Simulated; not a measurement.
Geometry relaxation of GaCuP (part 1 of 3)

The run: geometry relaxation of GaCuP (slab, 3 atoms in the cell). Method and program: DFT PBE+D3(BJ), scalar-relativistic, plane waves, PAW, spin-polarised.

The input holds or restrains some coordinates. Forces given for the steps count only the free coordinates. Figures and captions count atoms from 1; the log counts them from 0 in places.

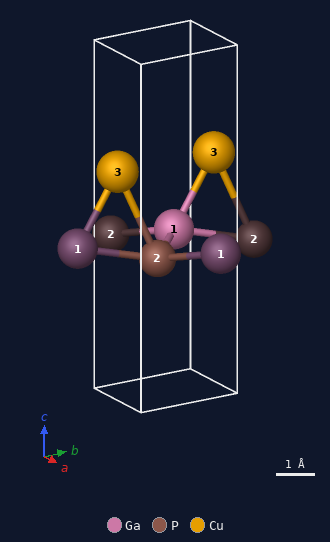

Figure 1. The starting structure (ball-and-stick view of the cell of the calculation, with the vacuum cut short, seen slightly off an axis; neighbours outside the cell are drawn fainter; atoms are numbered from 1 in the order of the input). An atom can appear more than once, as a periodic image. Near neighbours in the periodic cell (some may lie outside the picture): Ga has 1 Cu at 2.30 Å and 3 P at 2.28 Å; P has 1 Cu at 2.66 Å and 3 Ga at 2.28 Å; Cu has 1 Ga at 2.30 Å and 1 P at 2.66 Å.

## The input
```yaml
crystal:
  lattice:
    - [3.8810983029, 0.0, 0.0]
    - [-1.9405491515, 3.3611297249, 0.0]
    - [0.0, 0.0, 15.8954031429]
  atoms:
    - { symbol: Ga, position: [0.3333333333, 0.6666666667, 0.2765203942] }
    - { symbol: P, position: [0.6666666667, 0.3333333333, 0.2516450803] }
    - { symbol: Cu, position: [0.5, 1.0, 0.4030977841], spin: 1.0 }
basis:
  ecutwfc: 420
kpoints:
  mp_grid: { grid: [9, 9, 1] }
hamiltonian:
  xc: pbe
  dispersion: d3bj
scf:
  occupations: { method: gaussian, width: 0.05 }
output:
  forces: true
  eigenvalues: true
  populations: true
magnetization:
  spin_polarized: true
relax:
  adjacent_minimum: "off"
  f_tol: 0.025
  max_steps: 16
  constraints: [{ sites: [0, 1] }, { sites: [2], fix: xy }]
efield:
  axis: 3
  dipole_correction: true
  ramp_width: 0.04
```

Run on 1 thread of Intel Xeon @ 2.50GHz (Skylake/Cascade Lake), 32 GiB of memory available, shared host.

Launch command:
```bash
dft run input.yaml --threads 1 --pin off --max-ram 3072MiB --backend cpu --events-out ev --progress --plain --runs-dir out
```

## What the program printed
```
Engine: dft, x86_64-unknown-linux-gnu
Pseudopotentials: kind: paw
Pseudopotential: Ga, paw, valence charge 13, recommended cutoff 420 eV (normal), Ga.paw
Pseudopotential: P, paw, valence charge 5, recommended cutoff 420 eV (normal), P.paw
Pseudopotential: Cu, paw, valence charge 19, recommended cutoff 420 eV (normal), Cu.paw
Functional definition: PBE
  parameter kappa = 0.804
  parameter beta = 0.06672455060314922
  exchange = pbe_x(kappa = kappa, mu = beta*pi^2/3)
  correlation = pbe_c(beta = beta)
Crystal: 3 atoms, lattice volume = 207.354 Å³
Basis set: ecut = 420 eV, 4097 PW (Γ), exchange–correlation on 54×54×216 points (8 copies of the dense FFT grid, shifted against one another)
Bands: 23, of which v1, the nominal top of the filled ones, is band 19 counted from 1 (18 counted from 0)
Symmetry: 2 space group operations
k-points: 25 of 81 (time reversal used)
Non-local potential: Ga, projectors of the file, l = 0: 2, l = 1: 2, l = 2: 3, l = 3: 1
Non-local potential: P, projectors of the file, l = 0: 2, l = 1: 2, l = 2: 2
Non-local potential: Cu, projectors of the file, l = 0: 3, l = 1: 2, l = 2: 3, l = 3: 1
PAW form: soft (Blöchl's): semilocal exchange-correlation on the pseudo side does not see the compensation charge
PAW one-centre angular grid: Ga, 590 points (default); XC on 64 Gauss nodes
PAW one-centre angular grid: P, 110 points (default); XC on 64 Gauss nodes
PAW one-centre angular grid: Cu, 590 points (default); XC on 64 Gauss nodes
Initial density: superposition of atomic densities (neutral atoms: chi_scale 0, normalization atom)
Starting moments: Σ|m| = 1 μB on 1 of 3 sites
Initial wavefunctions: pseudopotential atomic-orbital guess
Functional: x = pbe(κ = 0.804, μ = 0.2195149727645171), c = pbe(β = 0.06672455060314922)
SCF iter   1: F=—  HF=-11163.503856 eV  |F-HF|=—  |Δ(HF+E_count)|=         —  Δρ=5.02e-2 (↑5.02e-2 ↓2.79e-2)  dr2=1.51e1  dr2_m=3.34e-1  M=0.817 μB ∫|m|=0.871 μB  β_m=0.30  ethr=3.10e-3  p=-0.000 e·Å  D=-4.30e-6 V/Å  ΔV_dip=0.00 eV  dr2_dipole=1.42e0  V_vac-E_F(+/−)=4.72/4.72 eV  ⟨swp⟩=7.3  Hψ=6088  notcnv=0
efield: sawtooth ramp at fractional position 0.8074 (placed from the atoms, in the widest stretch of the axis that holds none; the zero of the levels goes with the place), width 0.0400; the density the first Hamiltonian is built on has a dipole p = -0.000 e·Å; the dipole correction subtracts the counter field D = -4.30e-6 V/Å, which shifts the + side's vacuum level by +0.00 eV against the − side's; the planar-averaged density in the ramp window peaks in size at 5.8e-6 e/Å³
preconditioner: auto → LDOS  [metal: Δε(μ)=0.025 eV  Ē_g=10.307 eV  σ=0.050 eV  W_gap=0.28  n_scr=40 (ndim 8)  ℏωp=13.9 eV  f_vac=0.625  D(μ)=2.85/eV (n_scr^D=6)]
spin=Collinear: LDOS preconditioning applied to the charge; magnetization (m = ρ↑ − ρ↓) channel mixes plain (no charge-response kernel on spin).
SCF iter   2: F=—  HF=-11162.690529 eV  |F-HF|=—  |Δ(HF+E_count)|=   8.13e-1  Δρ=3.29e-2 (↑3.29e-2 ↓1.13e-2)  dr2=4.73e0  dr2_m=6.67e-1  M=0.592 μB ∫|m|=0.609 μB  β_m=0.30  ethr=3.10e-3  p=-0.015 e·Å  D=-1.32e-2 V/Å  ΔV_dip=0.21 eV  dr2_dipole=7.81e-1  V_vac-E_F(+/−)=4.66/4.45 eV  ⟨swp⟩=2.0  Hψ=2045  notcnv=0  defer=13  κ⁻¹=1.0e0(r=1)
SCF iter   3: F=—  HF=-11162.543067 eV  |F-HF|=—  |Δ(HF+E_count)|=   1.47e-1  Δρ=2.95e-2 (↑2.95e-2 ↓6.67e-3)  dr2=3.44e0  dr2_m=4.38e-1  M=0.512 μB ∫|m|=0.530 μB  β_m=0.30  ethr=3.10e-3  p=-0.024 e·Å  D=-2.13e-2 V/Å  ΔV_dip=0.34 eV  dr2_dipole=5.34e-1  V_vac-E_F(+/−)=4.40/4.06 eV  ⟨swp⟩=2.7  Hψ=1657  notcnv=0  defer=9  κ⁻¹=8.6e-2(r=2)
SCF iter   4: F=—  HF=-11162.422013 eV  |F-HF|=—  |Δ(HF+E_count)|=   1.21e-1  Δρ=2.24e-2 (↑2.24e-2 ↓8.12e-3)  dr2=1.63e0  dr2_m=3.68e-1  M=0.397 μB ∫|m|=0.411 μB  β_m=0.30  ethr=3.10e-3  p=-0.036 e·Å  D=-3.10e-2 V/Å  ΔV_dip=0.49 eV  dr2_dipole=2.79e-1  V_vac-E_F(+/−)=4.24/3.74 eV  ⟨swp⟩=2.2  Hψ=1644  notcnv=0  defer=7  κ⁻¹=5.0e-3(r=3)
SCF iter   5: F=—  HF=-11162.304375 eV  |F-HF|=—  |Δ(HF+E_count)|=   1.18e-1  Δρ=1.37e-2 (↑1.37e-2 ↓1.32e-2)  dr2=2.05e-1  dr2_m=3.07e-1  M=0.316 μB ∫|m|=0.323 μB  β_m=0.30  ethr=3.10e-3  p=-0.044 e·Å  D=-3.86e-2 V/Å  ΔV_dip=0.61 eV  dr2_dipole=4.27e-2  V_vac-E_F(+/−)=4.16/3.54 eV  ⟨swp⟩=2.4  Hψ=1867  notcnv=0  defer=7  κ⁻¹=3.4e-4(r=4)
SCF iter   6: F=—  HF=-11162.319446 eV  |F-HF|=—  |Δ(HF+E_count)|=   1.51e-2  Δρ=1.05e-2 (↑1.05e-2 ↓9.33e-3)  dr2=3.88e-2  dr2_m=1.82e-1  M=0.294 μB ∫|m|=0.300 μB  β_m=0.30  ethr=5.53e-4  p=-0.027 e·Å  D=-2.36e-2 V/Å  ΔV_dip=0.38 eV  dr2_dipole=7.81e-3  V_vac-E_F(+/−)=4.23/3.85 eV  ⟨swp⟩=3.4  Hψ=2357  notcnv=0  defer=7  κ⁻¹=7.6e-5(r=5)
SCF iter   7: F=—  HF=-11162.326593 eV  |F-HF|=—  |Δ(HF+E_count)|=   7.15e-3  Δρ=7.62e-3 (↑7.62e-3 ↓7.48e-3)  dr2=1.20e-2  dr2_m=1.06e-1  M=0.276 μB ∫|m|=0.282 μB  β_m=0.30  ethr=1.05e-4  p=-0.014 e·Å  D=-1.19e-2 V/Å  ΔV_dip=0.19 eV  dr2_dipole=7.69e-4  V_vac-E_F(+/−)=4.28/4.10 eV  ⟨swp⟩=2.9  Hψ=1756  notcnv=0  defer=7  κ⁻¹=5.2e-5(r=6)
SCF iter   8: F=—  HF=-11162.336015 eV  |F-HF|=—  |Δ(HF+E_count)|=   9.42e-3  Δρ=5.90e-3 (↑5.90e-3 ↓5.33e-3)  dr2=3.49e-3  dr2_m=5.95e-2  M=0.271 μB ∫|m|=0.275 μB  β_m=0.30  ethr=3.25e-5  p=-0.004 e·Å  D=-3.12e-3 V/Å  ΔV_dip=0.05 eV  dr2_dipole=2.78e-4  V_vac-E_F(+/−)=4.32/4.27 eV  ⟨swp⟩=3.0  Hψ=2002  notcnv=0  defer=7  κ⁻¹=3.5e-5(r=7)
SCF iter   9: F=—  HF=-11162.339902 eV  |F-HF|=—  |Δ(HF+E_count)|=   3.89e-3  Δρ=4.47e-3 (↑4.47e-3 ↓4.00e-3)  dr2=8.93e-4  dr2_m=3.39e-2  M=0.259 μB ∫|m|=0.263 μB  β_m=1.07  ethr=9.44e-6  p=0.004 e·Å  D=3.45e-3 V/Å  ΔV_dip=-0.05 eV  dr2_dipole=1.14e-4  V_vac-E_F(+/−)=4.34/4.39 eV  ⟨swp⟩=2.4  Hψ=2058  notcnv=0  defer=7
Mixer restart at iter 9: flushing history
spin-set hold released at iteration 9 (site moments contracting): the magnetisation degrees of freedom join the quasi-Newton model from the next iteration; the mixer history was flushed
SCF iter  10: F=—  HF=-11162.336785 eV  |F-HF|=—  |Δ(HF+E_count)|=   3.12e-3  Δρ=1.97e-4 (↑1.97e-4 ↓1.77e-4)  dr2=3.28e-4  dr2_m=1.88e-5  M=0.246 μB ∫|m|=0.250 μB  β_m=0.33  ethr=2.41e-6  p=0.004 e·Å  D=3.90e-3 V/Å  ΔV_dip=-0.06 eV  dr2_dipole=1.02e-4  V_vac-E_F(+/−)=4.34/4.40 eV  ⟨swp⟩=2.0  Hψ=2105  notcnv=0  defer=7
density mixer auto → msr1: a metal under ldos (density of states about μ 0.67 of a free-electron gas's, 40 screened modes)
SCF iter  11: F=—  HF=-11162.340090 eV  |F-HF|=—  |Δ(HF+E_count)|=   3.30e-3  Δρ=3.61e-4 (↑2.20e-4 ↓3.61e-4)  dr2=2.95e-4  dr2_m=1.38e-4  M=0.240 μB ∫|m|=0.244 μB  β_m=0.66  ethr=8.86e-7  p=0.005 e·Å  D=4.54e-3 V/Å  ΔV_dip=-0.07 eV  dr2_dipole=9.47e-5  V_vac-E_F(+/−)=4.34/4.41 eV  ⟨swp⟩=2.0  Hψ=1979  notcnv=0  defer=7
SCF iter  12: F=—  HF=-11162.345528 eV  |F-HF|=—  |Δ(HF+E_count)|=   5.44e-3  Δρ=8.49e-4 (↑7.67e-4 ↓8.49e-4)  dr2=3.20e-3  dr2_m=9.75e-6  M=0.222 μB ∫|m|=0.224 μB  β_m=0.46  ethr=7.96e-7  p=0.007 e·Å  D=6.07e-3 V/Å  ΔV_dip=-0.10 eV  dr2_dipole=2.25e-6  V_vac-E_F(+/−)=4.35/4.44 eV  ⟨swp⟩=2.5  Hψ=2206  notcnv=0  defer=7
SCF iter  13: F=—  HF=-11162.344874 eV  |F-HF|=—  |Δ(HF+E_count)|=   6.53e-4  Δρ=5.93e-5 (↑5.93e-5 ↓5.59e-5)  dr2=6.20e-5  dr2_m=4.14e-6  M=0.224 μB ∫|m|=0.226 μB  β_m=0.65  ethr=7.96e-7  p=0.007 e·Å  D=6.38e-3 V/Å  ΔV_dip=-0.10 eV  dr2_dipole=2.69e-5  V_vac-E_F(+/−)=4.34/4.44 eV  ⟨swp⟩=2.1  Hψ=2281  notcnv=0  defer=7
SCF iter  14: F=—  HF=-11162.344883 eV  |F-HF|=—  |Δ(HF+E_count)|=   9.12e-6  Δρ=5.43e-5 (↑5.43e-5 ↓4.91e-5)  dr2=4.42e-5  dr2_m=1.65e-6  M=0.222 μB ∫|m|=0.224 μB  β_m=0.78  ethr=1.68e-7  p=0.008 e·Å  D=6.71e-3 V/Å  ΔV_dip=-0.11 eV  dr2_dipole=1.59e-5  V_vac-E_F(+/−)=4.34/4.44 eV  ⟨swp⟩=2.0  Hψ=1453  notcnv=0  defer=7
SCF iter  15: F=—  HF=-11162.344891 eV  |F-HF|=—  |Δ(HF+E_count)|=   7.31e-6  Δρ=5.21e-5 (↑4.37e-5 ↓5.21e-5)  dr2=2.37e-5  dr2_m=2.46e-7  M=0.218 μB ∫|m|=0.219 μB  β_m=0.70  ethr=1.20e-7  p=0.008 e·Å  D=7.28e-3 V/Å  ΔV_dip=-0.12 eV  dr2_dipole=4.70e-6  V_vac-E_F(+/−)=4.33/4.45 eV  ⟨swp⟩=2.2  Hψ=1556  notcnv=0  defer=7
SCF iter  16: F=—  HF=-11162.344889 eV  |F-HF|=—  |Δ(HF+E_count)|=   1.53e-6  Δρ=1.89e-5 (↑1.48e-5 ↓1.89e-5)  dr2=3.33e-6  dr2_m=8.15e-8  M=0.215 μB ∫|m|=0.217 μB  β_m=0.63  ethr=4.22e-8  p=0.009 e·Å  D=7.56e-3 V/Å  ΔV_dip=-0.12 eV  dr2_dipole=5.63e-7  V_vac-E_F(+/−)=4.33/4.45 eV  ⟨swp⟩=8.5  Hψ=5332  notcnv=0
SCF iter  17: F=—  HF=-11162.344889 eV  |F-HF|=—  |Δ(HF+E_count)|=   6.55e-7  Δρ=8.38e-6 (↑8.38e-6 ↓4.26e-6)  dr2=3.97e-7  dr2_m=4.00e-8  M=0.214 μB ∫|m|=0.216 μB  β_m=0.69  ethr=9.01e-9  p=0.009 e·Å  D=7.67e-3 V/Å  ΔV_dip=-0.12 eV  dr2_dipole=3.28e-8  V_vac-E_F(+/−)=4.33/4.45 eV  ⟨swp⟩=5.1  Hψ=3948  notcnv=0
SCF iter  18: F=—  HF=-11162.344889 eV  |F-HF|=—  |Δ(HF+E_count)|=   1.49e-7  Δρ=4.73e-6 (↑4.73e-6 ↓3.70e-6)  dr2=1.53e-7  dr2_m=1.09e-8  M=0.215 μB ∫|m|=0.216 μB  β_m=0.75  ethr=1.07e-9  p=0.009 e·Å  D=7.64e-3 V/Å  ΔV_dip=-0.12 eV  dr2_dipole=1.85e-8  V_vac-E_F(+/−)=4.33/4.45 eV  ⟨swp⟩=4.0  Hψ=3620  notcnv=0
SCF iter  19: F=-11162.344889 eV  HF=-11162.344889 eV  |F-HF|=2.57e-8  |Δ(HF+E_count)|=   3.38e-8  Δρ=2.64e-6 (↑2.64e-6 ↓2.16e-6)  dr2=3.15e-8  dr2_m=3.98e-9  M=0.215 μB ∫|m|=0.217 μB  ethr=4.14e-10  p=0.009 e·Å  D=7.63e-3 V/Å  ΔV_dip=-0.12 eV  dr2_dipole=1.90e-9  V_vac-E_F(+/−)=4.33/4.45 eV  ⟨swp⟩=3.5  Hψ=2948  notcnv=0
SCF 1 converged in 19 iterations: F = -11162.344889 eV  dr2 = 3.15e-8
  greatest PAW one-centre occupation: 1.000 electrons in one spin orbital (limit 2), on the Cu atom at site 2 (counted from 0), in its partial waves of l = 0
relax step   1: F+E_penalty+E_count = -11162.34488877 eV  Δ(F+E_penalty+E_count) = +0.000e0 eV  max|allowed force component| = 8.795e-2 eV/Å  Δτ_max = 0.0000 Å  (19 SCF iters, dr2 threshold 1.56e-5 eV, accepted)
Initial density: handed on by an earlier stage of this run
Starting moments: Σ|m| = 1 μB on 1 of 3 sites; this step starts from the density that it was given
Initial wavefunctions: those handed on with the density
iter 1 solved again at ethr=6.80e-7 eV; its pass at ethr=3.10e-3 eV (dr2=2.52e-4 eV) is discarded
```

Run time: the PBE+D3(BJ) relaxation behind this (3 atoms in its input) took 1.7 min (wall time) on one thread of Intel Xeon Platinum 8259CL (Skylake/Cascade Lake). The machine was shared, so the time is rough. The program was a development build.
